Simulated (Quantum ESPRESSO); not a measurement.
# LaW (Pm-3m): from the cell to the phonon bands, part 2 of 3

How does LaW (Pm-3m) vibrate, and is this structure a minimum?

Quantum ESPRESSO 7.5; DFT LDA, scalar-relativistic, plane waves, JTH PAW pseudopotentials.

So far. Step 4 (Relaxing the cell and atoms): Little changed from the start: no atom moved by 0.005 Å and no cell edge by 0.1 %. Step 5 (Ground state): The cell stands at -0.087 GPa, close enough for phonons. The relaxed cell has a = 3.529 Å (conventional setting).

The structure was built from a prototype and need not be the compound's stable phase.

## 6. Linear response on the mesh

Linear response treats each wavevector in the unit cell, with no supercell; the 2×2×2 mesh fixes the range of the force constants to be had.

File ph.in:

```
phonons
 &inputph
    prefix='x',
    outdir='./tmp',
    fildyn='x.dyn',
    tr2_ph=1.0d-18,
    alpha_mix(1)=0.4,
    nmix_ph=8,
    ldisp=.true.,
    nq1=2,
    nq2=2,
    nq3=2,
 /
```

Launch:

```console
OMP_NUM_THREADS=1 mpirun -n 4 ph.x -nk 4 -in ph.in > ph.out
```

The program printed:

```text
[banners, grids, parts of the stress and lines that vanish by symmetry left out]
[banner, memory and clock lines left out]
Program PHONON v.7.5

     ./tmp/x.save/

     file La.upf: wavefunction(s)  5S 6S 5P 0P 5D 0D 4F 0F renormalized
     file W.upf: wavefunction(s)  5S 6S 5P 6P 5D 0D renormalized

     IMPORTANT: XC functional enforced from input :
     Exchange-correlation= PW
                           (   1   4   0   0   0   0   0)
     Any further DFT definition will be discarded
     Please, verify this is what you really want

     G-vector sticks info

     Check: negative core charge=   -0.000021
     Reading collected, re-writing distributed wavefunctions in ./tmp/

     Dynamical matrices for ( 2, 2, 2)  uniform grid of q-points
     (   4 q-points):
       N         xq(1)         xq(2)         xq(3)
       1   0.000000000   0.000000000   0.000000000
       2   0.000000000   0.000000000  -0.500000000
       3   0.000000000  -0.500000000  -0.500000000
       4  -0.500000000  -0.500000000  -0.500000000

     Number and degeneracy of irreps per q-point
       N         xq(1)         xq(2)         xq(3)   N irreps
       1   0.000000000   0.000000000   0.000000000       2
        3   3
       2   0.000000000   0.000000000  -0.500000000       4
        1   2   1   2
       3   0.000000000  -0.500000000  -0.500000000       4
        1   1   2   2
       4  -0.500000000  -0.500000000  -0.500000000       2
        3   3

     Calculation of q =    0.0000000   0.0000000   0.0000000

     phonons

     bravais-lattice index     =            0
     lattice parameter (alat)  =       6.6686  a.u.
     unit-cell volume          =     296.5504 (a.u.)^3
     number of atoms/cell      =            2
     number of atomic types    =            2
     kinetic-energy cut-off    =      40.0000  Ry
     charge density cut-off    =     200.0000  Ry
     convergence threshold     =      1.0E-18
     beta                      =       0.4000
     number of iterations used =            8
     Exchange-correlation= PW
                           (   1   4   0   0   0   0   0)

     celldm(1)=    6.66857  celldm(2)=    0.00000  celldm(3)=    0.00000
     celldm(4)=    0.00000  celldm(5)=    0.00000  celldm(6)=    0.00000

     crystal axes: (cart. coord. in units of alat)
               a(1) = (  1.0000  0.0000  0.0000 )
               a(2) = (  0.0000  1.0000  0.0000 )
               a(3) = (  0.0000  0.0000  1.0000 )

     reciprocal axes: (cart. coord. in units 2 pi/alat)
               b(1) = (  1.0000  0.0000  0.0000 )
               b(2) = (  0.0000  1.0000  0.0000 )
               b(3) = (  0.0000  0.0000  1.0000 )

     Atoms inside the unit cell:

     Cartesian axes

     site n.  atom      mass           positions (alat units)
        1  La    138.9055   tau(    1) = (    0.00000    0.00000    0.00000  )
        2  W     183.8400   tau(    2) = (    0.50000    0.50000    0.50000  )

     Computing dynamical matrix for
                    q = (   0.0000000   0.0000000   0.0000000 )

     49 Sym.Ops. (with q -> -q+G )

     G cutoff =  225.2869  (  14147 G-vectors)     FFT grid: ( 32, 32, 32)
     G cutoff =  180.2295  (  10131 G-vectors)  smooth grid: ( 27, 27, 27)

     number of k points=    35  Gaussian smearing, width (Ry)=  0.0200

     PseudoPot. # 1 for La read from file:
     ./pseudo/La.upf
     Pseudo is Projector augmented-wave + core cor, Zval = 11.0
     Shape of augmentation charge: SINC**2
     Using radial grid of 1101 points,  8 beta functions with:
                l(1) =   0
                l(2) =   0
                l(3) =   1
                l(4) =   1
                l(5) =   2
                l(6) =   2
                l(7) =   3
                l(8) =   3
     Q(r) pseudized with 0 coefficients

     PseudoPot. # 2 for W  read from file:
     ./pseudo/W.upf
     Pseudo is Projector augmented-wave + core cor, Zval = 14.0
     Shape of augmentation charge: BESSEL
     Using radial grid of 1121 points,  6 beta functions with:
                l(1) =   0
                l(2) =   0
                l(3) =   1
                l(4) =   1
                l(5) =   2
                l(6) =   2
     Q(r) pseudized with 0 coefficients

     Mode symmetry, O_h (m-3m)  point group:

     Atomic displacements:
     There are    2 irreducible representations

     Representation     1      3 modes -  To be done

     Representation     2      3 modes -  To be done

     Alpha used in Ewald sum =   1.9000

     Representation #   1 modes #   1   2   3

     Self-consistent Calculation
      iter #   1   av.it.:  10.6
      thresh= 1.000E-02 alpha_mix =  0.400 |ddv_scf|^2 =  6.724E-06
      iter #   2   av.it.:  16.4
      thresh= 2.593E-04 alpha_mix =  0.400 |ddv_scf|^2 =  1.473E-07
      iter #   3   av.it.:  16.7
      thresh= 3.838E-05 alpha_mix =  0.400 |ddv_scf|^2 =  1.544E-08
      iter #   4   av.it.:  17.4
      thresh= 1.243E-05 alpha_mix =  0.400 |ddv_scf|^2 =  2.127E-10
      iter #   5   av.it.:  18.5
      thresh= 1.458E-06 alpha_mix =  0.400 |ddv_scf|^2 =  6.325E-12
      iter #   6   av.it.:  18.1
      thresh= 2.515E-07 alpha_mix =  0.400 |ddv_scf|^2 =  3.276E-13
      iter #   7   av.it.:  18.4
      thresh= 5.723E-08 alpha_mix =  0.400 |ddv_scf|^2 =  2.689E-14
      iter #   8   av.it.:  18.6
      thresh= 1.640E-08 alpha_mix =  0.400 |ddv_scf|^2 =  3.176E-17
      iter #   9   av.it.:  17.6
      thresh= 5.636E-10 alpha_mix =  0.400 |ddv_scf|^2 =  7.114E-18
      iter #  10   av.it.:  18.1
      thresh= 2.667E-10 alpha_mix =  0.400 |ddv_scf|^2 =  2.295E-20

     End of self-consistent calculation

     Convergence has been achieved

     Representation #   2 modes #   4   5   6

     Self-consistent Calculation
      iter #   1   av.it.:   8.9
      thresh= 1.000E-02 alpha_mix =  0.400 |ddv_scf|^2 =  1.594E-06
      iter #   2   av.it.:  16.3
      thresh= 1.262E-04 alpha_mix =  0.400 |ddv_scf|^2 =  1.458E-08
      iter #   3   av.it.:  16.7
      thresh= 1.207E-05 alpha_mix =  0.400 |ddv_scf|^2 =  2.869E-09
      iter #   4   av.it.:  17.3
      thresh= 5.356E-06 alpha_mix =  0.400 |ddv_scf|^2 =  1.061E-10
[...]
End of self-consistent calculation

     Convergence has been achieved

     Number of q in the star =    1
     List of q in the star:
          1   0.000000000   0.000000000   0.000000000

     Diagonalizing the dynamical matrix

     q = (    0.000000000   0.000000000   0.000000000 )

 **************************************************************************
     freq (    1) =      -0.023061 [THz] =      -0.769220 [cm-1]
     freq (    2) =      -0.023061 [THz] =      -0.769220 [cm-1]
     freq (    3) =      -0.023061 [THz] =      -0.769220 [cm-1]
     freq (    4) =       3.358621 [THz] =     112.031531 [cm-1]
     freq (    5) =       3.358621 [THz] =     112.031531 [cm-1]
     freq (    6) =       3.358621 [THz] =     112.031531 [cm-1]
 **************************************************************************

     Mode symmetry, O_h (m-3m)  point group:

     freq (   1-   3) =         -0.8  [cm-1]   --> T_1u G_15  G_4- I
     freq (   4-   6) =        112.0  [cm-1]   --> T_1u G_15  G_4- I

     Calculation of q =    0.0000000   0.0000000  -0.5000000
     [... set-up and bands at k+q left out ...]

     Mode symmetry, D_4h(4/mmm) point group:

     Atomic displacements:
     There are    4 irreducible representations

     Representation     1      1 modes -  To be done

     Representation     2      2 modes -  To be done

     Representation     3      1 modes -  To be done

     Representation     4      2 modes -  To be done

     Message from routine init_vloc:
     Interpolation table for Vloc re-allocated

     Alpha used in Ewald sum =   1.9000

     Representation #   1 mode #   1

     Self-consistent Calculation

[...]
End of self-consistent calculation

     Convergence has been achieved

     Representation #   2 modes #   2   3

     Self-consistent Calculation

[...]
End of self-consistent calculation

     Convergence has been achieved

     Representation #   3 mode #   4

     Self-consistent Calculation

[...]
End of self-consistent calculation

     Convergence has been achieved

     Representation #   4 modes #   5   6

     Self-consistent Calculation

[...]
End of self-consistent calculation

     Convergence has been achieved

     Number of q in the star =    3
     List of q in the star:
          1   0.000000000   0.000000000  -0.500000000
          2   0.000000000  -0.500000000   0.000000000
          3  -0.500000000   0.000000000   0.000000000

     Diagonalizing the dynamical matrix

     q = (    0.000000000   0.000000000  -0.500000000 )

 **************************************************************************
     freq (    1) =      -1.448456 [THz] =     -48.315281 [cm-1]
     freq (    2) =      -1.416195 [THz] =     -47.239164 [cm-1]
     freq (    3) =      -1.416195 [THz] =     -47.239164 [cm-1]
     freq (    4) =       2.420766 [THz] =      80.748072 [cm-1]
     freq (    5) =       2.420766 [THz] =      80.748072 [cm-1]
     freq (    6) =       4.632751 [THz] =     154.531943 [cm-1]
 **************************************************************************

     Mode symmetry, D_4h(4/mmm) point group:

     freq (   1-   1) =        -48.3  [cm-1]   --> A_1g X_1  M_1
     freq (   2-   3) =        -47.2  [cm-1]   --> E_g  X_5  M_5
     freq (   4-   5) =         80.7  [cm-1]   --> E_u  X_5' M_5'
     freq (   6-   6) =        154.5  [cm-1]   --> A_2u X_4' M_4'

     Calculation of q =    0.0000000  -0.5000000  -0.5000000
     [... set-up and bands at k+q left out ...]

     Mode symmetry, D_4h(4/mmm) point group:

     Atomic displacements:
     There are    4 irreducible representations

     Representation     1      1 modes -  To be done

     Representation     2      1 modes -  To be done

     Representation     3      2 modes -  To be done

     Representation     4      2 modes -  To be done

     Alpha used in Ewald sum =   1.9000

     Representation #   1 mode #   1

     Self-consistent Calculation

[...]
End of self-consistent calculation

     Convergence has been achieved

     Representation #   2 mode #   2

     Self-consistent Calculation

[...]
End of self-consistent calculation

     Convergence has been achieved

     Representation #   3 modes #   3   4

     Self-consistent Calculation

[...]
End of self-consistent calculation

     Convergence has been achieved

     Representation #   4 modes #   5   6

     Self-consistent Calculation

[...]
End of self-consistent calculation

     Convergence has been achieved

     Number of q in the star =    3
     List of q in the star:
          1   0.000000000  -0.500000000  -0.500000000
          2  -0.500000000  -0.500000000   0.000000000
          3  -0.500000000   0.000000000  -0.500000000

     Diagonalizing the dynamical matrix

     q = (    0.000000000  -0.500000000  -0.500000000 )

 **************************************************************************
     freq (    1) =      -2.660353 [THz] =     -88.739827 [cm-1]
     freq (    2) =      -2.660353 [THz] =     -88.739827 [cm-1]
     freq (    3) =       0.873381 [THz] =      29.132851 [cm-1]
     freq (    4) =       1.682499 [THz] =      56.122120 [cm-1]
     freq (    5) =       4.111216 [THz] =     137.135392 [cm-1]
     freq (    6) =       4.111216 [THz] =     137.135392 [cm-1]
 **************************************************************************

     Mode symmetry, D_4h(4/mmm) point group:

     freq (   1-   2) =        -88.7  [cm-1]   --> E_u  X_5' M_5'
     freq (   3-   3) =         29.1  [cm-1]   --> A_2u X_4' M_4'
     freq (   4-   4) =         56.1  [cm-1]   --> B_1u X_2' M_2'
     freq (   5-   6) =        137.1  [cm-1]   --> E_u  X_5' M_5'

     Calculation of q =   -0.5000000  -0.5000000  -0.5000000
     [... set-up and bands at k+q left out ...]

     Mode symmetry, O_h (m-3m)  point group:

     Atomic displacements:
     There are    2 irreducible representations

     Representation     1      3 modes -  To be done

     Representation     2      3 modes -  To be done

     Alpha used in Ewald sum =   1.9000

     Representation #   1 modes #   1   2   3

     Self-consistent Calculation

[...]
End of self-consistent calculation

     Convergence has been achieved

     Representation #   2 modes #   4   5   6

     Self-consistent Calculation

[...]
iter #   4   av.it.:  17.4
      thresh= 5.562E-06 alpha_mix =  0.400 |ddv_scf|^2 =  9.316E-11

      iter #   5   av.it.:  17.3
      thresh= 9.652E-07 alpha_mix =  0.400 |ddv_scf|^2 =  3.433E-12

      iter #   6   av.it.:  17.2
      thresh= 1.853E-07 alpha_mix =  0.400 |ddv_scf|^2 =  7.608E-13

      iter #   7   av.it.:  17.4
      thresh= 8.722E-08 alpha_mix =  0.400 |ddv_scf|^2 =  1.006E-14

      iter #   8   av.it.:  17.7
      thresh= 1.003E-08 alpha_mix =  0.400 |ddv_scf|^2 =  4.416E-17

      iter #   9   av.it.:  17.3
      thresh= 6.645E-10 alpha_mix =  0.400 |ddv_scf|^2 =  9.598E-18

      iter #  10   av.it.:  17.5
      thresh= 3.098E-10 alpha_mix =  0.400 |ddv_scf|^2 =  6.460E-20

     End of self-consistent calculation

     Convergence has been achieved

     Number of q in the star =    1
     List of q in the star:
          1  -0.500000000  -0.500000000  -0.500000000

     Diagonalizing the dynamical matrix

     q = (   -0.500000000  -0.500000000  -0.500000000 )

 **************************************************************************
     freq (    1) =      -1.130371 [THz] =     -37.705118 [cm-1]
     freq (    2) =      -1.130371 [THz] =     -37.705118 [cm-1]
     freq (    3) =      -1.130371 [THz] =     -37.705118 [cm-1]
     freq (    4) =       3.794359 [THz] =     126.566207 [cm-1]
     freq (    5) =       3.794359 [THz] =     126.566207 [cm-1]
     freq (    6) =       3.794359 [THz] =     126.566207 [cm-1]
 **************************************************************************

     Mode symmetry, O_h (m-3m)  point group:

     freq (   1-   3) =        -37.7  [cm-1]   --> T_2g G_25' G_5+
     freq (   4-   6) =        126.6  [cm-1]   --> T_1u G_15  G_4-


[key lines of the parts left out:]
the Fermi energy is    16.6963 ev
```

It took 12 min on 4 MPI ranks of Arm Neoverse V1, shared host.

Read from the output:

```yaml
largest_acoustic_frequency_at_the_zone_centre_before_the_sum_rule: -0.77 cm⁻¹
highest_optical_zone_centre_mode_no_lo_to_term: 112.0 cm⁻¹
lowest_optical_zone_centre_mode: 112.0 cm⁻¹
lowest_mode_on_the_q_mesh_acoustic_ones_at_the_zone_centre_apart: -88.74 cm⁻¹
```

Frequencies (cm⁻¹) at each irreducible wavevector; negative means imaginary. Frequencies by wavevector:

```csv
q (fractions),star,mode 1,mode 2,mode 3,mode 4,mode 5,mode 6
0 0 0,1,-0.77,-0.77,-0.77,112,112,112
0 0 -0.5,3,-48.32,-47.24,-47.24,80.75,80.75,154.5
0 -0.5 -0.5,3,-88.74,-88.74,29.13,56.12,137.1,137.1
-0.5 -0.5 -0.5,1,-37.71,-37.71,-37.71,126.6,126.6,126.6
```

The acoustic modes at Γ come out as far as 0.8 cm⁻¹ from zero, where they should vanish, a small numerical error.

## 7. Force constants in real space

The dynamical matrices of the mesh are Fourier-transformed to force constants in real space.

File q2r.in:

```
 &input
    fildyn='x.dyn',
    zasr='simple',
    flfrc='x.fc',
 /
```

Launch:

```console
q2r.x < q2r.in > q2r.out
```

The program printed:

```text
[banners, grids, parts of the stress and lines that vanish by symmetry left out]
[banner, memory and clock lines left out]
Program Q2R v.7.5

  reading grid info from file x.dyn0

  reading force constants from file x.dyn1
  Dielectric Tensor not found
  nqs=            1
 q=   0.00000000  0.00000000  0.00000000
  reading force constants from file x.dyn2
  nqs=            3
 q=   0.00000000  0.00000000 -0.50000000
[...]
reading force constants from file x.dyn3
  nqs=            3
[...]
q=  -0.50000000  0.00000000 -0.50000000
  reading force constants from file x.dyn4
  nqs=            1
 q=  -0.50000000 -0.50000000 -0.50000000

      q-space grid ok, #points =    8

      fft-check success (sum of imaginary terms < 10^-12)
```

It took 0.46 s on 1 thread.

## 8. Interpolated phonon bands

From the force constants any wavevector is cheap; points of the mesh come back as solved, but for the sum rule and, in polar crystals, the LO-TO term at Γ; the rest is interpolation.

File matdyn.in:

```
 &input
    asr='simple',
    flfrc='x.fc',
    flfrq='x.freq',
    flvec='x.modes',
    q_in_band_form=.true.,
    q_in_cryst_coord=.true.,
 /
8
  0.0000000   0.0000000   0.0000000  12  ! GAMMA
  0.0000000   0.5000000   0.0000000  12  ! X
  0.5000000   0.5000000   0.0000000  12  ! M
  0.0000000   0.0000000   0.0000000  12  ! GAMMA
  0.5000000   0.5000000   0.5000000  12  ! R
  0.0000000   0.5000000   0.0000000   1  ! X
  0.5000000   0.5000000   0.5000000  12  ! R
  0.5000000   0.5000000   0.0000000   1  ! M
```

Launch:

```console
matdyn.x -in matdyn.in > matdyn.out
```

The program printed:

```text
[banner, memory and clock lines left out]
Program MATDYN v.7.5

 mass for atomic type   1 not given; uses mass from file x.fc
 mass for atomic type   2 not given; uses mass from file x.fc
     Message from routine matdyn:
     Z* not found in file x.fc, TO-LO splitting at q=0 will be absent!
     Message from routine matdyn:
     Z* not found in file x.fc, TO-LO splitting at q=0 will be absent!

Note: The following floating-point exceptions are signalling: IEEE_UNDERFLOW_FLAG
```

It took 0.46 s on 1 thread.

Numbers from this step:

```yaml
lowest_frequency_on_the_path: -88.74 cm⁻¹
```

Matdyn.x, sum rule simple. The phonon branches at the labelled points (cm⁻¹):

```csv
point,branch 1,branch 2,branch 3,branch 4,branch 5,branch 6
Γ,0,0,0,112,112,112
X,-48,-47,-47,81,81,154
M,-89,-89,29,56,137,137
Γ,0,0,0,112,112,112
R,-38,-38,-38,127,127,127
X,-48,-47,-47,81,81,154
jump to R,-38,-38,-38,127,127,127
M,-89,-89,29,56,137,137
```

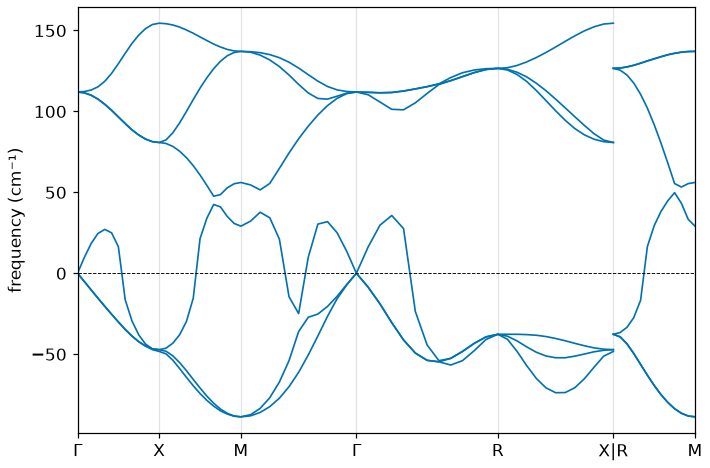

Phonon branches along the path.

Lowest modes at the softest wavevector of the mesh; phase exp(i q.(R + tau)). The modes at q = (0.000, 0.500, 0.500) (shares of kinetic energy by element, %) (negative means imaginary):

```csv
mode,frequency (cm⁻¹),La %,W %
1,-88.7,7,93
2,-88.7,7,93
3,29.1,100,0
4,56.1,0,100
5,137.1,93,7
6,137.1,93,7
```

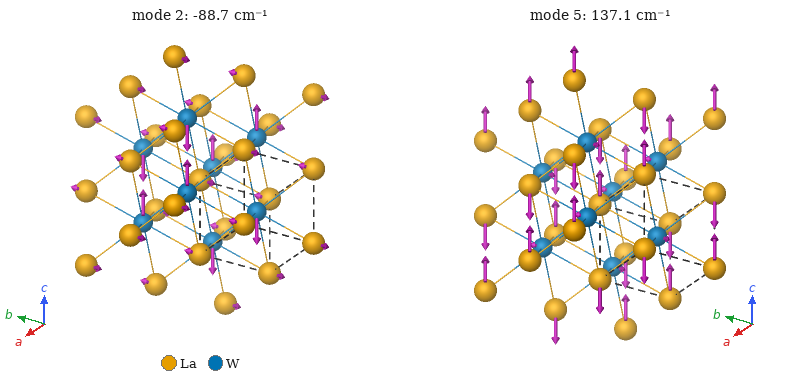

Displacement patterns of modes 2 and 5 at q = (0.000, 0.500, 0.500); arrows are exaggerated. 2×2×2 cells are drawn. Some periodic images of atoms are drawn too.

Force constants by pair (phonopy on the run's constants); pairs near half the supercell's span include their periodic images. Pair force constants, by row:

```csv
atom,neighbour,distance (Å),third of the trace (eV/Å²),along the pair's line (eV/Å²)
La1,itself,0,6.051,–
La1,W,3.056,-0.4565,-1.462
La1,La,3.529,-0.5187,-3.365
La1,La,4.991,-0.0447,-0.0996
La1,La,6.112,-0.7092,-0.7092
W2,itself,0,-0.9836,–
W2,La,3.056,-0.4565,-1.462
W2,W,3.529,0.6336,1.675
W2,W,4.991,0.7763,0.2674
W2,W,6.112,0.4056,0.4056
```

Mode patterns, pair constants, displacements and means over the zone were worked out by phonopy from the force constants of q2r.x.

The path dips to 89i cm⁻¹.

(Continued in part 3 of 3.)

[Host names and launcher messages were left out of these logs when they were recorded.]

[Logs are printed without paths, hosts, clocks, repeated set-up lines and the standing remarks that a program may print on its own settings, such as how far it seeks lower states.]

[Hosts, paths, dates, database ids (printed as entryN), source tags and the programs' standing remarks are cut or masked in the printed files.]
